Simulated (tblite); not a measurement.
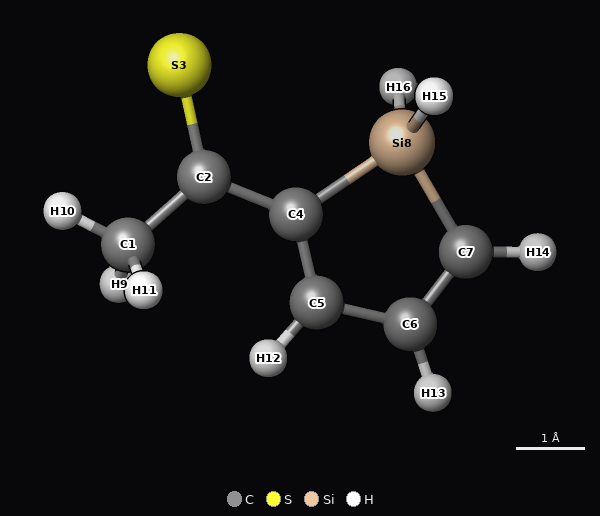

**Figure 1.** The structure as given in the input (ball-and-stick view, seen at a tilt; atoms are numbered from 1 in the order of the input). Bond lengths as drawn: C–C 1.34 to 1.51 Å, C–H 1.07 to 1.11 Å, C–S 1.70 Å, C–Si 1.88 to 1.91 Å and H–Si 1.48 Å.

Run report: C6H8SSi, geometry relaxation (part 1 of 3)

System: C6H8SSi, SMILES CC(=S)C1=CC=C[SiH2]1.
Method: GFN2-xTB geometry optimisation, gas phase (tblite 0.8.0).

It belongs to a series of runs on one base structure; here: H on C replaced by C(S)CH3.

### The input
```
{"job": {"kind": "relax", "xc": "GFN2-xTB", "basis": "xTB"}, "charge": 0, "multiplicity": 1}
C     -2.538400    -0.129600    -0.481000
C     -1.545400     0.138000     0.622400
S     -2.149200     0.484300     2.168300
C     -0.091600     0.061600     0.269300
C      0.398800    -0.231600    -0.942100
C      1.845400    -0.254500    -1.067900
C      2.520400     0.014100     0.065900
Si     1.340200     0.343500     1.496100
H     -2.398500     0.600500    -1.281800
H     -3.587700    -0.050200    -0.132700
H     -2.403100    -1.137400    -0.880900
H     -0.203400    -0.438200    -1.826400
H      2.326600    -0.471100    -2.001200
H      3.593500     0.043600     0.201500
H      1.444600    -0.709700     2.529300
H      1.440200     1.745500     1.967800
```

The first line tells a small driver script what to run in tblite; the rest is the geometry in Å.

Command:
```bash
OMP_NUM_THREADS=1 python <driver script> task.json out
```

### Output
```
step      E/eV     max force
  0    -593.70041    2.951
  1    -593.82762    1.370
  2    -593.87482    0.651
  3    -593.90884    0.389
  4    -593.92732    0.436
  5    -593.94150    0.289
  6    -593.94972    0.189
  7    -593.95413    0.172
  8    -593.95746    0.143
  9    -593.96034    0.126
 10    -593.96251    0.102
 11    -593.96395    0.078
 12    -593.96504    0.080
 13    -593.96623    0.077
 14    -593.96766    0.098
 15    -593.96913    0.101
 16    -593.97029    0.098
 17    -593.97106    0.081
 18    -593.97163    0.067
 19    -593.97214    0.065
 20    -593.97260    0.064
 21    -593.97300    0.054
 22    -593.97341    0.068
 23    -593.97391    0.063
 24    -593.97445    0.069
 25    -593.97489    0.060
 26    -593.97519    0.040
 27    -593.97543    0.047
 28    -593.97570    0.043
 29    -593.97595    0.045
 30    -593.97615    0.034
 31    -593.97629    0.032
 32    -593.97640    0.027
 33    -593.97647    0.017
 34    -593.97651    0.010
 35    -593.97653    0.010
 36    -593.97655    0.012
 37    -593.97657    0.014
 38    -593.97661    0.016
 39    -593.97664    0.011
 40    -593.97665    0.006
```

### Trajectory as extended XYZ (Å, eV, eV/Å), 41 frames, from step=0 to step=40
```
16
Properties=species:S:1:pos:R:3:forces:R:3 step=0 energy=-593.70041
C    -2.5384   -0.1296   -0.4810   -0.3570   0.1270   0.3450
C    -1.5454    0.1380    0.6224    0.6630  -0.0130   0.3280
S    -2.1492    0.4843    2.1683    1.1350  -0.3680  -1.7200
C    -0.0916    0.0616    0.2693   -2.3310   0.3760   1.7700
C     0.3988   -0.2316   -0.9421    0.2910  -0.1850  -1.0430
C     1.8454   -0.2545   -1.0679    0.1190   0.1540   0.7130
C     2.5204    0.0141    0.0659    0.0880   0.0210   0.1770
Si    1.3402    0.3435    1.4961   -0.2200   0.1250   0.2700
H    -2.3985    0.6005   -1.2818    0.0280  -0.1400   0.0070
H    -3.5877   -0.0502   -0.1327    0.6740   0.0130   0.0000
H    -2.4031   -1.1374   -0.8809    0.0840   0.1360  -0.0160
H    -0.2034   -0.4382   -1.8264    0.1180   0.0390   0.2220
H     2.3266   -0.4711   -2.0012   -0.0240  -0.0770  -0.3050
H     3.5935    0.0436    0.2015   -0.1390  -0.0980  -0.4830
H     1.4446   -0.7097    2.5293   -0.0660   0.2920  -0.1970
H     1.4402    1.7455    1.9678   -0.0630  -0.4030  -0.0690
16
Properties=species:S:1:pos:R:3:forces:R:3 step=1 energy=-593.82762
C    -2.5435   -0.1278   -0.4761    0.1940   0.0310   0.0650
C    -1.5359    0.1378    0.6270    0.0340  -0.1500  -0.3620
S    -2.1330    0.4791    2.1438    0.7270  -0.1400  -0.6890
C    -0.1249    0.0670    0.2946   -0.2410  -0.1430  -0.4270
C     0.4029   -0.2342   -0.9570   -0.3100   0.3580   1.2860
C     1.8471   -0.2523   -1.0577   -0.1180  -0.0280  -0.0920
C     2.5216    0.0144    0.0684    0.0240   0.1090   0.5290
Si    1.3371    0.3453    1.5000   -0.3560   0.0440   0.0690
H    -2.3981    0.5985   -1.2817    0.0000  -0.1410   0.0560
H    -3.5781   -0.0501   -0.1327    0.2840   0.0500   0.1550
H    -2.4019   -1.1354   -0.8811    0.0470   0.1780   0.0280
H    -0.2017   -0.4376   -1.8232   -0.0410  -0.0340  -0.1040
H     2.3262   -0.4722   -2.0055   -0.1370   0.0020   0.0400
H     3.5916    0.0422    0.1946   -0.0130  -0.0840  -0.4140
H     1.4436   -0.7055    2.5265   -0.0500   0.2180  -0.1180
H     1.4393    1.7397    1.9668   -0.0450  -0.2700  -0.0210
16
Properties=species:S:1:pos:R:3:forces:R:3 step=2 energy=-593.87482
C    -2.5420   -0.1268   -0.4737    0.2420  -0.0200  -0.0940
C    -1.5327    0.1355    0.6229   -0.2020  -0.1820  -0.5910
S    -2.1174    0.4755    2.1265    0.4850  -0.0130  -0.1060
C    -0.1379    0.0663    0.2953    0.3680  -0.0730  -0.1760
C     0.3994   -0.2295   -0.9417   -0.2790   0.1360   0.4200
C     1.8458   -0.2521   -1.0563   -0.0690   0.0750   0.3160
C     2.5223    0.0161    0.0771   -0.2540   0.0090   0.0840
Si    1.3308    0.3464    1.5021   -0.3800  -0.0070  -0.0260
H    -2.3980    0.5958   -1.2808    0.0050  -0.0910   0.0190
H    -3.5711   -0.0493   -0.1304    0.1280   0.0620   0.2090
H    -2.4008   -1.1322   -0.8808    0.0440   0.1180   0.0100
H    -0.2018   -0.4380   -1.8239    0.1160   0.0370   0.1840
H     2.3241   -0.4724   -2.0061   -0.1830   0.0190   0.1120
H     3.5908    0.0405    0.1865    0.0850  -0.0670  -0.3260
H     1.4426   -0.7011    2.5239   -0.0560   0.1510  -0.0510
H     1.4383    1.7341    1.9662   -0.0500  -0.1540   0.0180
16
Properties=species:S:1:pos:R:3:forces:R:3 step=3 energy=-593.90884
C    -2.5367   -0.1264   -0.4738   -0.0050  -0.0550  -0.2300
C    -1.5340    0.1302    0.6085   -0.0590  -0.0970  -0.3470
S    -2.0961    0.4725    2.1113    0.2870   0.0570   0.2260
C    -0.1420    0.0654    0.2963    0.3720  -0.0100   0.0480
C     0.3922   -0.2247   -0.9278    0.0810  -0.0500  -0.2610
C     1.8440   -0.2499   -1.0466   -0.2290   0.0140   0.0220
C     2.5172    0.0172    0.0836    0.0030   0.0260   0.1300
Si    1.3187    0.3472    1.5033   -0.2610  -0.0310  -0.0300
H    -2.3978    0.5921   -1.2800    0.0180   0.0050  -0.0910
H    -3.5631   -0.0474   -0.1246    0.0800   0.0570   0.2010
H    -2.3991   -1.1276   -0.8804    0.0450  -0.0310  -0.0610
H    -0.1990   -0.4372   -1.8195    0.1140   0.0610   0.2620
H     2.3188   -0.4724   -2.0047   -0.2550   0.0600   0.2880
H     3.5920    0.0380    0.1739   -0.0650  -0.0500  -0.2390
H     1.4407   -0.6948    2.5210   -0.0670   0.0670   0.0260
H     1.4366    1.7268    1.9662   -0.0610  -0.0260   0.0560
16
Properties=species:S:1:pos:R:3:forces:R:3 step=4 energy=-593.92732
C    -2.5345   -0.1271   -0.4777   -0.1210  -0.0510  -0.2260
C    -1.5346    0.1256    0.5950    0.1350   0.0020  -0.0050
S    -2.0776    0.4715    2.1049    0.1990   0.0570   0.2430
C    -0.1401    0.0647    0.2980    0.1460  -0.0140   0.0010
C     0.3902   -0.2226   -0.9234    0.2410  -0.0880  -0.3520
C     1.8383   -0.2488   -1.0421   -0.0590   0.0670   0.2330
C     2.5156    0.0187    0.0914   -0.1570  -0.0360  -0.1520
Si    1.3070    0.3472    1.5038   -0.0780  -0.0170   0.0210
H    -2.3973    0.5901   -1.2813    0.0110   0.0690  -0.1780
H    -3.5563   -0.0454   -0.1177    0.0410   0.0460   0.1650
H    -2.3972   -1.1256   -0.8815    0.0290  -0.1420  -0.1250
H    -0.1956   -0.4358   -1.8128    0.0150   0.0390   0.1490
H     2.3111   -0.4712   -1.9985   -0.2080   0.0490   0.2320
H     3.5908    0.0355    0.1619   -0.0430  -0.0340  -0.1560
H     1.4383   -0.6897    2.5196   -0.0770   0.0050   0.0780
H     1.4344    1.7219    1.9671   -0.0730   0.0480   0.0730
16
Properties=species:S:1:pos:R:3:forces:R:3 step=5 energy=-593.94150
C    -2.5349   -0.1285   -0.4848   -0.0590  -0.0210  -0.0940
C    -1.5319    0.1221    0.5848    0.1530   0.0600   0.1810
S    -2.0582    0.4714    2.1028    0.1470   0.0360   0.1660
C    -0.1372    0.0634    0.2975   -0.0250  -0.0260  -0.0730
C     0.3928   -0.2217   -0.9230    0.1490  -0.0740  -0.2360
C     1.8332   -0.2465   -1.0338    0.0070   0.0060  -0.0260
C     2.5108    0.0192    0.0947    0.0350   0.0080   0.0190
Si    1.2964    0.3470    1.5049    0.0860   0.0080   0.0650
H    -2.3967    0.5896   -1.2857   -0.0130   0.0820  -0.2060
H    -3.5499   -0.0428   -0.1090    0.0020   0.0290   0.1060
H    -2.3952   -1.1266   -0.8847   -0.0060  -0.1750  -0.1540
H    -0.1934   -0.4342   -1.8057   -0.0620   0.0070  -0.0030
H     2.3011   -0.4694   -1.9896   -0.1300   0.0330   0.1530
H     3.5893    0.0329    0.1491   -0.1180  -0.0200  -0.0890
H     1.4349   -0.6854    2.5199   -0.0830  -0.0430   0.1140
H     1.4312    1.7185    1.9692   -0.0820   0.0890   0.0770
16
Properties=species:S:1:pos:R:3:forces:R:3 step=6 energy=-593.94972
C    -2.5354   -0.1297   -0.4905    0.0300   0.0030   0.0200
C    -1.5282    0.1210    0.5815    0.0880   0.0580   0.1570
S    -2.0441    0.4721    2.1051    0.1280   0.0140   0.0760
C    -0.1347    0.0619    0.2950   -0.0720  -0.0240  -0.0860
C     0.3961   -0.2222   -0.9261    0.0130  -0.0310  -0.0420
C     1.8303   -0.2453   -1.0303    0.0750   0.0170   0.0380
C     2.5091    0.0198    0.0978   -0.0140   0.0060   0.0000
Si    1.2918    0.3471    1.5067    0.1430   0.0210   0.0710
H    -2.3967    0.5908   -1.2921   -0.0380   0.0260  -0.1400
H    -3.5463   -0.0408   -0.1019    0.0200   0.0100   0.0380
H    -2.3942   -1.1303   -0.8895   -0.0390  -0.0940  -0.1220
H    -0.1932   -0.4331   -1.8017   -0.1110  -0.0240  -0.1340
H     2.2928   -0.4678   -1.9815   -0.0020  -0.0060  -0.0270
H     3.5861    0.0309    0.1399   -0.0520  -0.0090  -0.0370
H     1.4313   -0.6838    2.5223   -0.0840  -0.0550   0.1180
H     1.4278    1.7183    1.9719   -0.0850   0.0880   0.0710
16
Properties=species:S:1:pos:R:3:forces:R:3 step=7 energy=-593.95413
C    -2.5349   -0.1303   -0.4932    0.0710   0.0110   0.0540
C    -1.5251    0.1214    0.5821    0.0160   0.0300   0.0610
S    -2.0348    0.4728    2.1084    0.1170   0.0040   0.0260
C    -0.1337    0.0607    0.2921   -0.0260  -0.0060  -0.0220
C     0.3979   -0.2232   -0.9287   -0.0880  -0.0130   0.0180
C     1.8300   -0.2443   -1.0276    0.0360  -0.0070  -0.0400
C     2.5077    0.0202    0.0992    0.0190   0.0190   0.0530
Si    1.2919    0.3475    1.5087    0.1040   0.0180   0.0570
H    -2.3974    0.5918   -1.2978   -0.0500  -0.0400  -0.0480
H    -3.5442   -0.0396   -0.0975    0.0480  -0.0020  -0.0080
H    -2.3945   -1.1338   -0.8941   -0.0530   0.0100  -0.0660
H    -0.1950   -0.4330   -1.8021   -0.0850  -0.0280  -0.1470
H     2.2886   -0.4670   -1.9779    0.0630  -0.0200  -0.0930
H     3.5837    0.0298    0.1346   -0.0050  -0.0020  -0.0080
H     1.4278   -0.6840    2.5258   -0.0830  -0.0390   0.1000
H     1.4244    1.7200    1.9747   -0.0840   0.0650   0.0620
16
Properties=species:S:1:pos:R:3:forces:R:3 step=8 energy=-593.95746
C    -2.5333   -0.1306   -0.4943    0.0660   0.0110   0.0530
C    -1.5228    0.1222    0.5835   -0.0140   0.0010  -0.0280
S    -2.0260    0.4736    2.1119    0.0960   0.0010   0.0040
C    -0.1330    0.0599    0.2900    0.0310   0.0080   0.0240
C     0.3975   -0.2244   -0.9312   -0.1060  -0.0010   0.0360
C     1.8303   -0.2438   -1.0266   -0.0110  -0.0140  -0.0440
C     2.5071    0.0208    0.1011    0.0000   0.0070   0.0030
Si    1.2940    0.3480    1.5113    0.0350   0.0090   0.0430
H    -2.3989    0.5917   -1.3028   -0.0470  -0.0830   0.0310
H    -3.5417   -0.0387   -0.0946    0.0640  -0.0090  -0.0330
H    -2.3957   -1.1360   -0.8987   -0.0520   0.0880  -0.0110
H    -0.1979   -0.4334   -1.8049   -0.0410  -0.0210  -0.1090
H     2.2869   -0.4669   -1.9770    0.0940  -0.0220  -0.1060
H     3.5819    0.0289    0.1308    0.0430   0.0040   0.0150
H     1.4237   -0.6849    2.5304   -0.0790  -0.0110   0.0710
H     1.4203    1.7225    1.9779   -0.0800   0.0330   0.0500
16
Properties=species:S:1:pos:R:3:forces:R:3 step=9 energy=-593.96034
C    -2.5309   -0.1307   -0.4945    0.0360   0.0100   0.0380
C    -1.5205    0.1230    0.5844   -0.0090  -0.0190  -0.0730
S    -2.0160    0.4743    2.1151    0.0660   0.0000  -0.0090
C    -0.1318    0.0593    0.2889    0.0690   0.0140   0.0420
C     0.3956   -0.2255   -0.9333   -0.0710   0.0020   0.0120
C     1.8302   -0.2435   -1.0262   -0.0450  -0.0260  -0.0710
C     2.5064    0.0214    0.1023   -0.0020  -0.0070  -0.0470
Si    1.2964    0.3486    1.5145   -0.0290  -0.0020   0.0190
H    -2.4012    0.5899   -1.3068   -0.0320  -0.0880   0.0780
H    -3.5382   -0.0381   -0.0924    0.0500  -0.0110  -0.0350
H    -2.3978   -1.1364   -0.9031   -0.0360   0.1160   0.0330
H    -0.2011   -0.4341   -1.8094    0.0120  -0.0060  -0.0340
H     2.2869   -0.4671   -1.9780    0.0860  -0.0100  -0.0610
H     3.5812    0.0283    0.1275    0.0520   0.0090   0.0310
H     1.4183   -0.6859    2.5359   -0.0730   0.0200   0.0390
H     1.4149    1.7254    1.9819   -0.0740  -0.0020   0.0380
16
Properties=species:S:1:pos:R:3:forces:R:3 step=10 energy=-593.96251
C    -2.5284   -0.1305   -0.4939    0.0020   0.0080   0.0280
C    -1.5184    0.1234    0.5841    0.0170  -0.0220  -0.0620
S    -2.0064    0.4748    2.1173    0.0360   0.0000  -0.0150
C    -0.1302    0.0591    0.2887    0.0680   0.0080   0.0200
C     0.3932   -0.2265   -0.9350   -0.0020   0.0020  -0.0160
C     1.8294   -0.2438   -1.0272   -0.0420  -0.0260  -0.0620
C     2.5058    0.0217    0.1023   -0.0120  -0.0190  -0.0850
Si    1.2978    0.3491    1.5175   -0.0560  -0.0110  -0.0140
H    -2.4036    0.5871   -1.3087   -0.0090  -0.0520   0.0780
H    -3.5344   -0.0378   -0.0912    0.0110  -0.0070  -0.0160
H    -2.4002   -1.1347   -0.9061   -0.0130   0.0870   0.0510
H    -0.2035   -0.4347   -1.8135    0.0430   0.0070   0.0290
H     2.2885   -0.4674   -1.9797    0.0600   0.0010  -0.0140
H     3.5813    0.0279    0.1253    0.0300   0.0120   0.0350
H     1.4125   -0.6863    2.5411   -0.0660   0.0420   0.0150
H     1.4091    1.7277    1.9859   -0.0680  -0.0290   0.0280
16
Properties=species:S:1:pos:R:3:forces:R:3 step=11 energy=-593.96395
C    -2.5268   -0.1302   -0.4928   -0.0200   0.0080   0.0250
C    -1.5165    0.1233    0.5831    0.0390  -0.0140  -0.0210
S    -1.9993    0.4751    2.1180    0.0160   0.0000  -0.0150
C    -0.1283    0.0591    0.2887    0.0400  -0.0010  -0.0160
C     0.3916   -0.2270   -0.9361    0.0490   0.0000  -0.0340
C     1.8283   -0.2444   -1.0291   -0.0070  -0.0200  -0.0470
C     2.5052    0.0215    0.1008   -0.0110  -0.0190  -0.0710
Si    1.2979    0.3493    1.5192   -0.0430  -0.0160  -0.0430
H    -2.4053    0.5843   -1.3086    0.0090   0.0000   0.0490
H    -3.5317   -0.0377   -0.0907   -0.0270   0.0000   0.0120
H    -2.4019   -1.1321   -0.9072    0.0070   0.0270   0.0480
H    -0.2044   -0.4351   -1.8158    0.0450   0.0120   0.0540
H     2.2906   -0.4676   -1.9812    0.0320   0.0050   0.0100
H     3.5819    0.0278    0.1245   -0.0070   0.0110   0.0290
H     1.4073   -0.6857    2.5448   -0.0590   0.0510   0.0010
H     1.4039    1.7286    1.9890   -0.0610  -0.0440   0.0190
16
Properties=species:S:1:pos:R:3:forces:R:3 step=12 energy=-593.96504
C    -2.5260   -0.1298   -0.4913   -0.0290   0.0070   0.0230
C    -1.5144    0.1229    0.5821    0.0410  -0.0030   0.0150
S    -1.9941    0.4752    2.1181    0.0070   0.0000  -0.0110
C    -0.1265    0.0590    0.2883    0.0060  -0.0100  -0.0470
C     0.3913   -0.2273   -0.9372    0.0720  -0.0010  -0.0350
C     1.8276   -0.2453   -1.0314    0.0330  -0.0100  -0.0220
C     2.5047    0.0211    0.0985   -0.0060  -0.0120  -0.0310
Si    1.2972    0.3491    1.5196   -0.0150  -0.0150  -0.0570
H    -2.4063    0.5824   -1.3075    0.0210   0.0420   0.0190
H    -3.5304   -0.0377   -0.0902   -0.0490   0.0070   0.0350
H    -2.4030   -1.1298   -0.9070    0.0190  -0.0270   0.0370
H    -0.2043   -0.4351   -1.8166    0.0280   0.0090   0.0440
H     2.2930   -0.4677   -1.9823    0.0150   0.0030   0.0060
H     3.5821    0.0280    0.1246   -0.0340   0.0080   0.0180
H     1.4026   -0.6843    2.5474   -0.0530   0.0500  -0.0070
H     1.3990    1.7283    1.9916   -0.0550  -0.0490   0.0130
```

Run time: the GFN2-xTB geometry optimisation behind this (16 atoms in its input) took 1.1 s (wall time) on one thread of Intel Xeon at 2.5 GHz, with a peak memory of 0.18 GiB. The host was shared, so the time is rough.
